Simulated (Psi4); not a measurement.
# wB97X-D/def2-QZVPP (density fitting, sweep point 6) run of ZnHBr (SMILES [ZnH][Br])

Aim: the vertical ionisation energy of ZnHBr at wB97X-D/def2-QZVPP (density fitting, sweep point 6), from 2 runs. The job is set up through a Python script.

The results are computed with Psi4 1.11.

### Step 1. Starting point

ZnHBr has 3 atoms, charge 0, and is taken as a singlet. As SMILES, `[ZnH][Br]`. The coordinates come from a PBE0-D4/def2-TZVP relaxation.

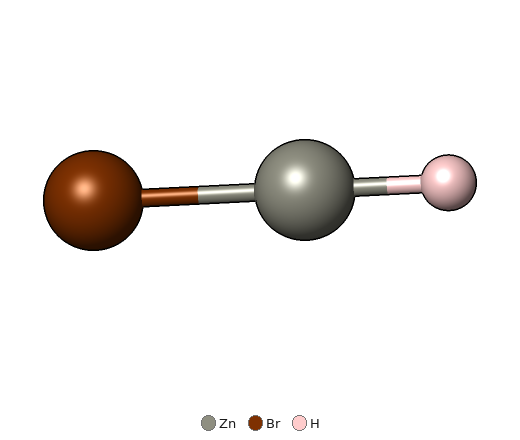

The structure, seen from a chosen angle (zinc grey, bromine brown, hydrogen pink).

### Step 2. The energy at wB97X-D/def2-QZVPP (density fitting, sweep point 6)

Contents of job.py:

```python
import psi4

psi4.set_memory('1600 MB')
psi4.set_num_threads(1)
psi4.core.set_output_file('psi4.out', False)

mol = psi4.geometry("""
0 1
Zn    -0.193800    -0.111300    -0.118200
Br     1.589400     0.729900     0.948500
H     -1.406500    -0.683300    -0.843500
symmetry c1
""")

options = {'basis': 'def2-QZVPP', 'puream': True, 'scf_type': 'df', 'dft_radial_points': 99, 'dft_spherical_points': 590}
psi4.set_options(options)

E = psi4.energy("wb97x-d", molecule=mol)
print(f'wb97x-d energy: {E:.10f} Eh')
for k, v in sorted(psi4.core.scalar_variables().items()):
    print(f'{k:45s} {v:18.10f}')
```

Started as:

```bash
$ python job.py
```

psi4.out:

```text
[...]
  Running in c1 symmetry.
[...]
  Nuclear repulsion =  263.194240811802160
[...]
  Multiplicity = 1
[...]
  Nalpha       = 33
  Nbeta        = 33
[...]
    Number of basis functions: 219
[...]
   @DF-RKS iter   1: -4351.53999528717213   -1.87460e+00   2.07634e-02 DIIS/ADIIS
[...]
   @DF-RKS iter  10: -4354.41398530073002   -2.21471e-07   6.74416e-07 DIIS
[...]
    Orbital Energies [Eh]
    ---------------------
    Doubly Occupied:
       1A   -483.111655     2A   -347.565449     3A    -62.647371
       4A    -56.438162     5A    -56.436770     6A    -56.436770
       7A    -42.419061     8A    -37.377378     9A    -37.377378
      10A    -37.374968    11A     -8.797231    12A     -6.613896
      13A     -6.609220    14A     -6.609220    15A     -4.982954
      16A     -3.367066    17A     -3.367066    18A     -3.362623
      19A     -2.718242    20A     -2.716766    21A     -2.716766
      22A     -2.712966    23A     -2.712966    24A     -0.852423
      25A     -0.642012    26A     -0.634944    27A     -0.634944
      28A     -0.633617    29A     -0.633617    30A     -0.456377
      31A     -0.402733    32A     -0.376299    33A     -0.376299
[...]
  @DF-RKS Final Energy: -4354.41398530073002
   => Energetics <=
    Nuclear Repulsion Energy =            263.1942408118021604
    One-Electron Energy =               -6591.2290155737709938
    Two-Electron Energy =                2095.4927530271843352
    DFT Exchange-Correlation Energy =    -121.8717426062942195
    Empirical Dispersion Energy =          -0.0002209596518201
    VV10 Nonlocal Energy =                  0.0000000000000000
    Total Energy =                      -4354.4139853007300189
[...]
 Multipole Moments:
 ------------------------------------------------------------------------------------
     Multipole            Electronic (a.u.)      Nuclear  (a.u.)        Total (a.u.)
 ------------------------------------------------------------------------------------
 L = 1.  Multiply by 2.5417464519 to convert [e a0] to [Debye]
 Dipole X            :         -0.0001011            0.0000684           -0.0000327
 Dipole Y            :         -0.0001492            0.0001010           -0.0000482
 Dipole Z            :          6.0257327           -6.6630711           -0.6373385
 Magnitude           :                                                    0.6373385
[...]
```

On the terminal:

```text
wb97x-d energy: -4354.4139853007 Eh
CURRENT ENERGY                                  -4354.4139853007
CURRENT REFERENCE ENERGY                        -4354.4139853007
DD SOLVATION ENERGY                                 0.0000000000
DFT FUNCTIONAL TOTAL ENERGY                     -4354.4137643411
DFT TOTAL ENERGY                                -4354.4139853007
DFT VV10 ENERGY                                     0.0000000000
DFT XC ENERGY                                    -121.8717426063
DISPERSION CORRECTION ENERGY                       -0.0002209597
GRID ELECTRONS ALPHA                               32.9999996072
GRID ELECTRONS BETA                                32.9999996072
GRID ELECTRONS TOTAL                               65.9999992144
NUCLEAR REPULSION ENERGY                          263.1942408118
ONE-ELECTRON ENERGY                             -6591.2290155738
PCM POLARIZATION ENERGY                             0.0000000000
PE ENERGY                                           0.0000000000
SCF ITERATION ENERGY                            -4354.4139853007
SCF ITERATIONS                                     10.0000000000
SCF TOTAL ENERGY                                -4354.4139853007
TWO-ELECTRON ENERGY                              2095.4927530272
WB97X-D DISPERSION CORRECTION ENERGY               -0.0002209597
XC GRID RADIAL POINTS                              99.0000000000
XC GRID SPHERICAL POINTS                          590.0000000000
XC GRID TOTAL POINTS                           167921.0000000000
```

It took 18 s on 1 thread of Intel Xeon Platinum 8488C (Sapphire Rapids), shared host; peak memory 1.2 GiB.

### Step 3. The doublet cation at the same level

Contents of calc.py:

```python
import psi4

psi4.set_memory('1600 MB')
psi4.set_num_threads(1)
psi4.core.set_output_file('brhzn.out', False)

m = psi4.geometry("""
1 2
Zn    -0.193800    -0.111300    -0.118200
Br     1.589400     0.729900     0.948500
H     -1.406500    -0.683300    -0.843500
symmetry c1
""")

psi4.set_options({
    'reference': 'uks',
    'puream': True,
    'scf_type': 'df',
    'dft_radial_points': 99,
    'dft_spherical_points': 590,
    'maxiter': 150,
})

e = psi4.energy('wb97x-d/def2-QZVPP')
print(f'wb97x-d/def2-QZVPP energy: {e:.10f} Eh')
```

Started as:

```bash
$ python calc.py
```

brhzn.out:

```text
[...]
  Running in c1 symmetry.
[...]
  Nuclear repulsion =  263.194240811802160
[...]
  Multiplicity = 2
[...]
  Nalpha       = 33
  Nbeta        = 32
[...]
    Number of basis functions: 219
[...]
   @DF-UKS iter   1: -4351.18970792852906   -1.52431e+00   2.05546e-02 DIIS/ADIIS
[...]
   @DF-UKS iter  10: -4354.01466590073869   -1.78204e-07   3.75062e-07 DIIS
[...]
   @S^2 Observed:                7.527663387E-01
[...]
    Orbital Energies [Eh]
    ---------------------
    Alpha Occupied:
       1A   -483.458846     2A   -347.790752     3A    -62.992675
       4A    -56.788105     5A    -56.781539     6A    -56.780196
       7A    -42.644367     8A    -37.602932     9A    -37.601871
      10A    -37.600658    11A     -9.142043    12A     -6.967995
      13A     -6.951913    14A     -6.947345    15A     -5.208559
      16A     -3.592772    17A     -3.590754    18A     -3.589487
      19A     -3.069067    20A     -3.066285    21A     -3.062524
      22A     -3.051101    23A     -3.050970    24A     -1.190461
      25A     -0.874324    26A     -0.862872    27A     -0.859845
      28A     -0.858622    29A     -0.858611    30A     -0.729700
      31A     -0.726795    32A     -0.680325    33A     -0.610772
[...]
  @DF-UKS Final Energy: -4354.01466590073869
   => Energetics <=
    Nuclear Repulsion Energy =            263.1942408118021604
    One-Electron Energy =               -6572.4464959763445222
    Two-Electron Energy =                2076.9612129497313617
    DFT Exchange-Correlation Energy =    -121.7234027262760634
    Empirical Dispersion Energy =          -0.0002209596518201
    VV10 Nonlocal Energy =                  0.0000000000000000
    Total Energy =                      -4354.0146659007377821
[...]
 Multipole Moments:
 ------------------------------------------------------------------------------------
     Multipole            Electronic (a.u.)      Nuclear  (a.u.)        Total (a.u.)
 ------------------------------------------------------------------------------------
 L = 1.  Multiply by 2.5417464519 to convert [e a0] to [Debye]
 Dipole X            :         -0.0001102            0.0000684           -0.0000418
 Dipole Y            :         -0.0001495            0.0001010           -0.0000485
 Dipole Z            :          6.7929090           -6.6630711            0.1298379
 Magnitude           :                                                    0.1298379
[...]
```

Standard output:

```text
wb97x-d/def2-QZVPP energy: -4354.0146659007 Eh
```

Wall time 26 s (1 thread of Intel Xeon Platinum 8488C (Sapphire Rapids), shared host); peak memory 1.2 GiB.

### Step 4. Results

At wB97X-D/def2-QZVPP (density fitting, sweep point 6):

| quantity | value |
| --- | --- |
| singlet ZnHBr: total energy | -4354.41399 Eh |
| singlet ZnHBr: dipole moment | 1.62 D |
| singlet ZnHBr: HOMO energy | -10.24 eV |
| singlet ZnHBr: LUMO energy | 0.73 eV |
| singlet ZnHBr: HOMO–LUMO gap | 10.97 eV |
| singlet ZnHBr: dispersion energy | -0.58 kJ/mol |
| doublet cation: total energy | -4354.01467 Eh |
| doublet cation: HOMO energy (highest over α and β) | -16.59 eV |
| doublet cation: LUMO energy (lowest over α and β) | -11.68 eV |
| doublet cation: dispersion energy | -0.58 kJ/mol |
| doublet cation: ⟨S²⟩ | 0.753 |
| vertical ionisation energy (to the doublet cation) | 10.866 eV |

In words: Removing an electron at fixed nuclei costs 10.87 eV (1048 kJ/mol). −ε(HOMO) before ionisation, 10.24 eV, is 0.63 eV below this ionisation energy.
